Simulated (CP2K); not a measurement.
# GeHBr (SMILES [GeH][Br]): AM1

What is the vertical ionisation energy of GeHBr at AM1? 

Program for the calculation: CP2K 2026.2.

1 further run of the same task is left out (set aside as unsound or not needed).

## 1. Starting point

GeHBr has 3 atoms, charge 0, and is taken as a singlet. As SMILES, `[GeH][Br]`. The coordinates come from a PBE0-D4/def2-TZVP relaxation.

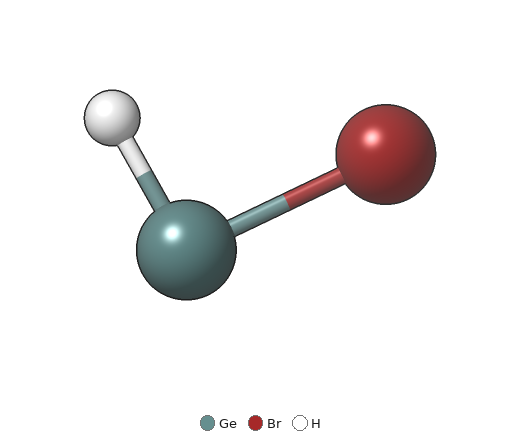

Viewed from a chosen angle; germanium teal, bromine red, hydrogen white.

## 2. Energy and forces at AM1

Contents of calc.inp:

```
&GLOBAL
   PROJECT_NAME calc
   RUN_TYPE ENERGY_FORCE
   PRINT_LEVEL MEDIUM
&END GLOBAL

&FORCE_EVAL
   METHOD Quickstep
   &DFT
      &QS
         METHOD AM1
         EPS_DEFAULT 1.0E-10
         &SE
            &COULOMB
               CUTOFF [angstrom] 50
               RC_RANGE [angstrom] 0
            &END COULOMB
            &EXCHANGE
               CUTOFF [angstrom] 50
               RC_RANGE [angstrom] 0
            &END EXCHANGE
         &END SE
      &END QS
      &POISSON
         PERIODIC NONE
         POISSON_SOLVER ANALYTIC
      &END POISSON
      &SCF
         SCF_GUESS ATOMIC
         EPS_SCF 1.0E-06
         MAX_SCF 40
         &OT
            MINIMIZER DIIS
            PRECONDITIONER FULL_ALL
         &END OT
         &OUTER_SCF
            EPS_SCF 1.0E-06
            MAX_SCF 8
         &END OUTER_SCF
      &END SCF
      &PRINT
         &MOMENTS
            PERIODIC F
            REFERENCE COM
            MAX_MOMENT 1
         &END MOMENTS
         &MO_CUBES
            NLUMO 1
            NHOMO -1
            WRITE_CUBE F
         &END MO_CUBES
         &HIRSHFELD OFF
         &END HIRSHFELD
      &END PRINT
   &END DFT
   &SUBSYS
      &CELL
         ABC 9.7 10.3 9.2
         PERIODIC NONE
      &END CELL
      &COORD
         Ge     5.394600     4.011450     4.747650
         Br     5.708800     6.288550     5.179550
         H      3.991200     4.249150     4.020450
      &END COORD
   &END SUBSYS
   &PRINT
      &FORCES ON
      &END FORCES
   &END PRINT
&END FORCE_EVAL
```

On the command line:

```bash
$ OMP_NUM_THREADS=1 cp2k.psmp calc.inp > calc.out
```

What it wrote:

```text
CP2K| version string:                                       CP2K version 2026.2
[...]
 GLOBAL| Method name                                                        CP2K
[...]
 GLOBAL| Run type                                                   ENERGY_FORCE
[...]
                             - Atoms:                                          3
[...]
                             - Spherical basis functions:                      9
[...]
 Number of electrons:                                                         12
[...]
     1 OT DIIS     0.15E+00    0.0     0.22849085       -15.6494051777 -1.56E+01
[...]
    40 OT DIIS     0.15E+00    0.0     0.00000058       -16.4685644903 -7.24E-11
  *** SCF run converged in    40 steps ***
  Core-core repulsion energy [eV]:                            217.72054329324919
  Core Hamiltonian energy [eV]:                              -739.89039166994053
  Two-electron integral energy [eV]:                          148.07483693019751
  Electronic energy [eV]:                                    -665.85297320484176
  Total energy [eV]:                                         -448.13242991159262
  Atomic reference energy [eV]:                               449.71911645749037
  Heat of formation [kcal/mol]:                                36.58986388491423
[...]
 SE_DIPOLE| Moment [Debye]          1.42633431       1.11210254       0.89539519
 SE_DIPOLE| Derivative [a.u.]       0.00000000       0.00000000       0.00000000
 *** WARNING in qs_scf_post_se.F:140 :: Printing of MO cube files not ***
 *** implemented for Semi-Empirical method.                           ***
 ENERGY| Total FORCE_EVAL ( QS ) energy [hartree]            -16.468564490292874
 FORCES| Atomic forces [hartree/bohr]
 FORCES|   Atom     x               y               z               |f|
 FORCES|      1 -1.56282761E-02  3.52379454E-02 -4.33476149E-03   3.87910552E-02
 FORCES|      2  1.80521540E-03 -2.44855956E-02 -1.85674766E-03   2.46221588E-02
 FORCES|      3  1.38230607E-02 -1.07523498E-02  6.19150915E-03   1.85748437E-02
 FORCES| Sum    -2.77555756E-17 -1.38777878E-17 -4.16333634E-17
 FORCES| Total atomic force                                       5.19259273E-17
[...]
```

Wall time 0.54 s (1 thread of Arm Neoverse V1, shared host).

## 3. The doublet cation

Contents of gas.inp:

```
&GLOBAL
  PROJECT gas
  RUN_TYPE ENERGY_FORCE
  PRINT_LEVEL MEDIUM
&END GLOBAL

&FORCE_EVAL
  METHOD Quickstep
  &DFT
    CHARGE 1
    MULTIPLICITY 2
    UKS T
    &QS
      METHOD AM1
      EPS_DEFAULT 1.0E-10
      &SE
        &COULOMB
          CUTOFF [angstrom] 50
          RC_RANGE [angstrom] 0
        &END COULOMB
        &EXCHANGE
          CUTOFF [angstrom] 50
          RC_RANGE [angstrom] 0
        &END EXCHANGE
      &END SE
    &END QS
    &POISSON
      PERIODIC NONE
      POISSON_SOLVER ANALYTIC
    &END POISSON
    &SCF
      SCF_GUESS ATOMIC
      EPS_SCF 1.0E-06
      MAX_SCF 50
      &OT ON
        MINIMIZER DIIS
        PRECONDITIONER FULL_ALL
      &END OT
      &OUTER_SCF
        EPS_SCF 1.0E-06
        MAX_SCF 5
      &END OUTER_SCF
    &END SCF
    &PRINT
      &MOMENTS
        PERIODIC F
        REFERENCE COM
        MAX_MOMENT 1
      &END MOMENTS
      &MO_CUBES
        NLUMO 3
        NHOMO -1
        WRITE_CUBE F
      &END MO_CUBES
      &HIRSHFELD OFF
      &END HIRSHFELD
    &END PRINT
  &END DFT
  ! atoms, cell and kinds
  &SUBSYS
    ! box in angstrom
    &CELL
      ABC [angstrom] 9.7 10.3 9.2
      PERIODIC NONE
    &END CELL
    &COORD
      Ge     5.394600     4.011450     4.747650
      Br     5.708800     6.288550     5.179550
      H      3.991200     4.249150     4.020450
    &END COORD
  &END SUBSYS
  &PRINT
    &FORCES ON
    &END FORCES
  &END PRINT
&END FORCE_EVAL
```

On the command line:

```bash
$ OMP_NUM_THREADS=1 cp2k.psmp -i gas.inp > gas.out 2>&1
```

What it wrote:

```text
CP2K| version string:                                       CP2K version 2026.2
[...]
 GLOBAL| Method name                                                        CP2K
[...]
 GLOBAL| Run type                                                   ENERGY_FORCE
[...]
                             - Atoms:                                          3
[...]
                             - Spherical basis functions:                      9
[...]
 Number of electrons:                                                          6
[...]
     1 OT DIIS     0.15E+00    0.0     0.12383982       -15.3134799736 -1.53E+01
[...]
     4 OT DIIS     0.15E+00    0.0     0.00000085       -16.1554571369 -2.41E-10
  *** SCF run converged in     4 steps ***
  Core-core repulsion energy [eV]:                            217.72054329324919
  Core Hamiltonian energy [eV]:                              -701.78722121479177
  Two-electron integral energy [eV]:                           88.90866478149404
  Electronic energy [eV]:                                    -657.33288882404474
  Total energy [eV]:                                         -439.61234553079549
  Atomic reference energy [eV]:                               449.71911645749037
  Heat of formation [kcal/mol]:                               233.06769284700337
[...]
 SE_DIPOLE| Moment [Debye]          0.79911714       6.53526503       1.18439623
 SE_DIPOLE| Derivative [a.u.]       0.00000000       0.00000000       0.00000000
 *** WARNING in qs_scf_post_se.F:140 :: Printing of MO cube files not ***
 *** implemented for Semi-Empirical method.                           ***
 ENERGY| Total FORCE_EVAL ( QS ) energy [hartree]            -16.155457136998887
 FORCES| Atomic forces [hartree/bohr]
 FORCES|   Atom     x               y               z               |f|
 FORCES|      1 -1.13142509E-02  4.34148682E-02 -1.07035838E-03   4.48777085E-02
 FORCES|      2  3.66026791E-03 -2.95612759E-02 -1.44559827E-03   2.98220782E-02
 FORCES|      3  7.65398300E-03 -1.38535922E-02  2.51595665E-03   1.60260885E-02
 FORCES| Sum     5.55111512E-17  8.32667268E-17  4.16333634E-17
 FORCES| Total atomic force                                       1.08388988E-16
[...]
```

Run time: 1 s. Hardware: 1 thread of Arm Neoverse V1, shared host.

## 4. Summary of results

At AM1:

```
                                                 quantity           value
                              singlet GeHBr: total energy    -16.46856 Eh
                             singlet GeHBr: dipole moment          2.02 D
 singlet GeHBr: heat of formation at this unrelaxed shape   36.6 kcal/mol
                  singlet GeHBr: largest force on an atom      1.995 eV/Å
                             doublet cation: total energy    -16.15546 Eh
doublet cation: heat of formation at this unrelaxed shape  233.1 kcal/mol
                 doublet cation: largest force on an atom      2.308 eV/Å
       vertical ionisation energy (to the doublet cation)        8.520 eV
```

Removing an electron at fixed nuclei costs 8.52 eV (822 kJ/mol). The largest force (singlet GeHBr) is 1.99 eV/Å: the shape isn't a stationary point for this species at this level.
